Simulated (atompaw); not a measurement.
## I: pseudopotential generation

Iodine (I, Z = 53), core [Kr] 4d10, reference valence 5s2 5p3 (an ion of charge +2), valence charge 7. Computed at this level: PAW (atompaw) potential, LDA (PW92), non-relativistic, made with atompaw 4.2.0.5.

Input:
```
I 53
LDA-PW loggrid 1500 logderivrange -5 5 251
5 5 4 0 0 0
5 1 3
0 0 0
c
c
c
c
v
c
c
c
v
c
c
1
1.85 1.60 1.85 0.95
y
-0.05
n
y
-1.45
n
custom rrkj gramschmidtortho gaussian
2 0 ultrasoft
1.50
1.50
1.85
1.85
```

The lines that ask for output files, and the closing END, are left off the end of the input.

Hardware: 1 CPU thread, shared host.

Launched with:
```bash
atompaw < I.input > I.log
```

Output:
```
 Completed calculations for I (AE)

 Exchange-correlation type: LDA, Perdew-Wang correlation

 Radial integration grid is logarithmic
 r0 =   1.6479931E-04 h =   8.7343635E-03   n =      1500 rmax =   8.0000000E+01

 Non-relativistic calculation

 AEatom converged in  24 iterations
   nz     =  53.00
   delta  =       1.721594583777E-17

 All Electron Orbital energies:
  n  l      occupancy      energy
  1  0      2.0000000E+00 -2.3250909E+03
  2  0      2.0000000E+00 -3.5165413E+02
  3  0      2.0000000E+00 -7.1987999E+01
  4  0      2.0000000E+00 -1.3721427E+01
  5  0      2.0000000E+00 -2.5411660E+00
  2  1      6.0000000E+00 -3.3071558E+02
  3  1      6.0000000E+00 -6.3163806E+01
  4  1      6.0000000E+00 -1.0633626E+01
  5  1      3.0000000E+00 -1.8105531E+00
  3  2      1.0000000E+01 -4.6703263E+01
  4  2      1.0000000E+01 -5.3592606E+00

 Total energy
   Total                    :   -13827.19932397989032

 ---
 Completed calculations for I (SC)

 Exchange-correlation type: LDA, Perdew-Wang correlation

 Radial integration grid is logarithmic
 r0 =   1.6479931E-04 h =   8.7343635E-03   n =      1500 rmax =   8.0000000E+01

 Non-relativistic calculation

 SCatom converged in   1 iterations
   nz     =  53.00
   delta  =       1.313144575383E-18

 Valence Electron Orbital energies:
  n  l      occupancy      energy
   5  0      2.0000000E+00 -2.5411660E+00
   5  1      3.0000000E+00 -1.8105531E+00

 Total energy
   Total                    :   -13827.19932398003220
   Valence                  :     -355.36007727619119

 PAW parameters:
       lmax =            1
         rc =    1.8541551886067384
        irc =         1069
   rc_shape =    1.6123069185728598
    rc_vloc =    1.8541551886067384
    rc_core =   0.95459682561289683
   Vloc: Non norm-conserving form with l= 2;e=   0.0000E+00
   Projector type: RRKJ pseudization + Gram-Schmidt ortho.
   Gaussian compensation charge shape with gausstol =   1.0000E-04

 Number of basis functions     4
 No.   n  nodes  l      Energy         Cp coeff         Occ
  1    5    4    0   -0.2541166E+01  0.1000000E+01  0.2000000E+01
  2  999    5    0   -0.5000000E-01  0.3710488E-01  0.0000000E+00
  3    5    3    1   -0.1810553E+01  0.1000000E+01  0.3000000E+01
  4  999    4    1   -0.1450000E+01  0.2391688E-03  0.0000000E+00

 Eigenvalues of overlap operator (in the basis of projectors):
    1        5.85502106E-01
    2        2.87746555E+00
    3        1.10328275E+01
    4        1.93534991E+01

 Orbital leakage outside PAW augmentation regions
   orb  is_core?  %out_of_sphere
   1 0    T           0.00
   2 0    T           0.00
   3 0    T           0.00
   4 0    T           0.11
   5 0    F          52.41
   2 1    T           0.00
   3 1    T           0.00
   4 1    T           0.27
   5 1    F          67.35
   3 2    T           0.00
   4 2    T           1.79

 Summary of PAW energies
   Total valence energy     :   -355.36020509070170
   Smooth energy            :    111.82499170596341
   One center               :   -467.18519679666514
   Smooth kinetic           :      6.01647872290084
   Vloc energy              :      8.54885183040167
   Smooth exch-corr         :    -53.09437375722388
   One-center xc            :   -286.80542529940305
```

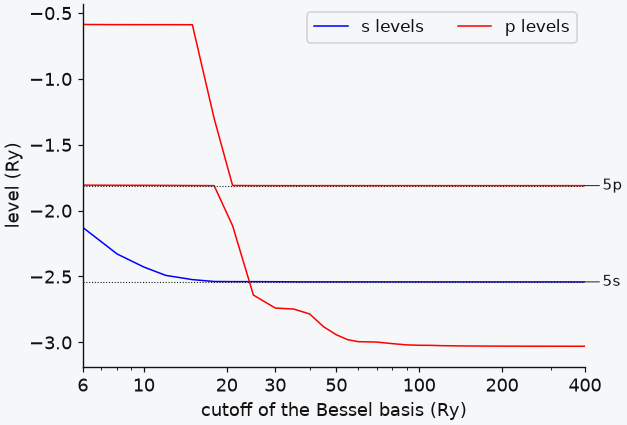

The pseudo-atom Hamiltonian at the reference potential is diagonalised in spherical Bessel functions (20 bohr box) up to the cutoff. Curves: the lowest levels of each channel that holds a bound state. Dotted lines: the all-electron valence levels.

- Ghost states: ghost state below the valence levels: p at -41.2 eV. A ghost is a state of the pseudo-atom that lies below a valence level of its channel, or is bound in a channel without one, and matches no all-electron valence level; bound levels above the valence ones can be real empty states. In Ry: p -3.03.
- All-electron valence levels: 5s: -2.54 Ry; 5p: -1.81 Ry.
- Onset of the ghost: the lowest p curve lies clearly below the lowest valence level of its channel from about 21 Ry on and ends at -3.03 Ry.

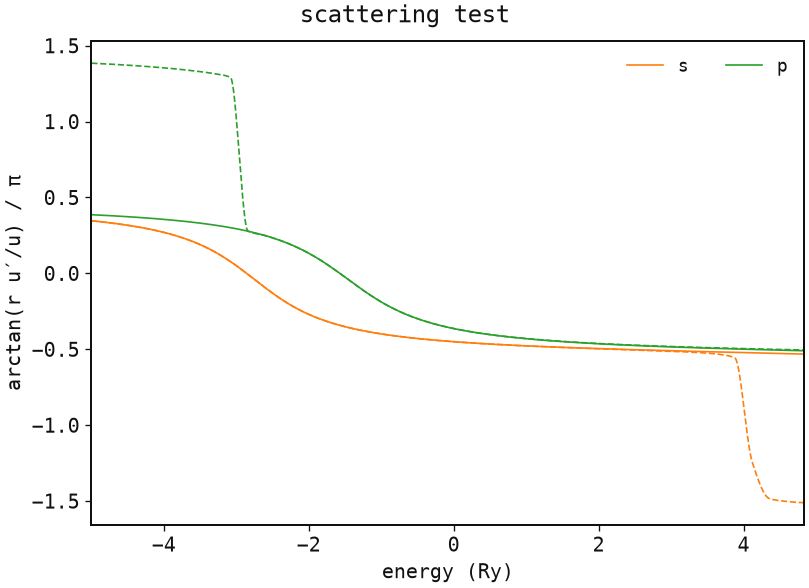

Unwrapped phase arctan(r u′/u) in units of π against energy, all-electron (solid) and pseudo (dashed); the pseudo phase is matched to the all-electron one at the reference energy. Here u = r R(r). A near-vertical step is a level narrower than the spacing of the points behind the curves.

- First channel to depart above its reference energy: the s channel: its phase error passes 0.05 rad 6.2 Ry above its reference energy, while p stays within 0.05 rad to the top of the range.
- Range over which the phases agree within 0.05 rad: s: up to about 3.6 Ry; p: from about -3.0 Ry upwards.
- Ghost states: Going away from the reference energies, the phases part by more than π/2 in: s at about 4.1 Ry (above its reference energy, pseudo phase lower); p at about -3.0 Ry (below its reference energy, pseudo phase higher, at the flagged ghost). Such a step is either a state that only one of the two atoms has or an ordinary level shifted in energy. The separate test gives: ghost state below the valence levels: p at -41.2 eV.

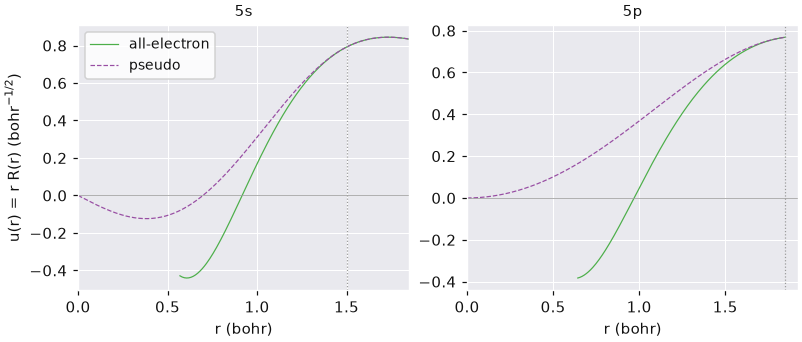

All-electron valence functions (solid) with their pseudo partners (dashed). Dotted lines mark the matching radii. The innermost oscillations of some all-electron curves aren't drawn. Pseudo-waves: 5s has a node at about 0.7 bohr; 5p has no node. The node in 5s is a flaw: the lowest valence state of a channel should be nodeless.

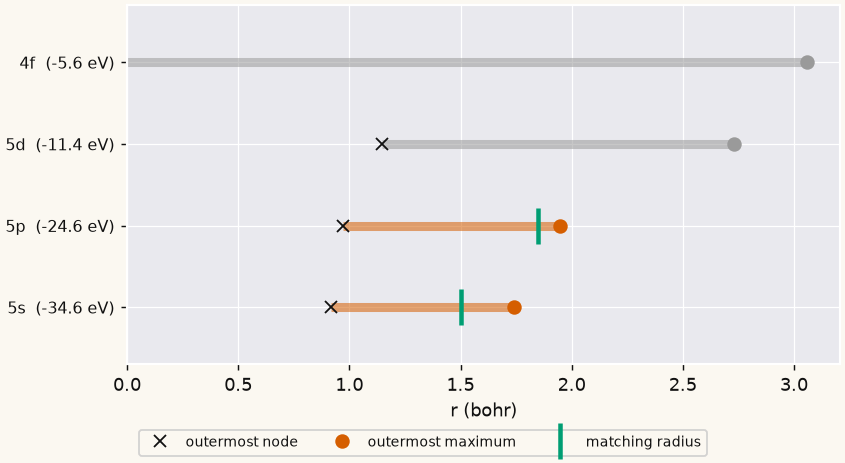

Outer shells of the all-electron reference atom: each bar runs from the outermost node (or the nucleus) to the outermost maximum of u(r); the tick is the radius chosen for the pseudo-wave. Shells without a tick have no pseudo-wave of their own. Levels, nodes and maxima are from ld1.x, non-relativistic.

- Radii against the shells: 5s: 1.50 bohr, between node and maximum; 5p: 1.85 bohr, between node and maximum.

Summary:

- outcome: generated, with a ghost state
- cutoffs needed: 18 Ry and 40 Ry (the cutoffs, on a coarse ladder, from which the occupation-weighted sum of valence levels, in a spherical-Bessel basis at the reference potential, stays within 10 and 1 mRy of its value at 400 Ry); ghost states and empty shells don't enter this sum
- ghost test: ghost state below the valence levels: p at -41.2 eV (spherical-Bessel basis up to 400 Ry, 20 bohr box)
- lowest eigenvalue of the overlap operator S in a Bessel basis (separate test): 0.59 (p channel)
- overlap eigenvalues printed by atompaw (projector basis): 0.586, 2.88, 11, 19.4
- share of each valence orbital outside the PAW sphere: 5s 52 %, 5p 67 %
- range over which the phases arctan(r u′/u) at the test radius agree within 0.05 rad (a looser test near the poles than one of phase shifts): s: up to about 3.6 Ry; p: from about -3.0 Ry upwards
- valence energy, all-electron and PAW: −355.3601 and −355.3602 Ry

Remarks:

The potential has a bound ghost state, so it can't be used as it stands. The scattering phases part by more than π/2 and stay apart in s from about 4.1 Ry: a level there is either far displaced or one that only the pseudo-atom has.

The atompaw run behind this needed 0.37 s on one thread (processor not recorded).
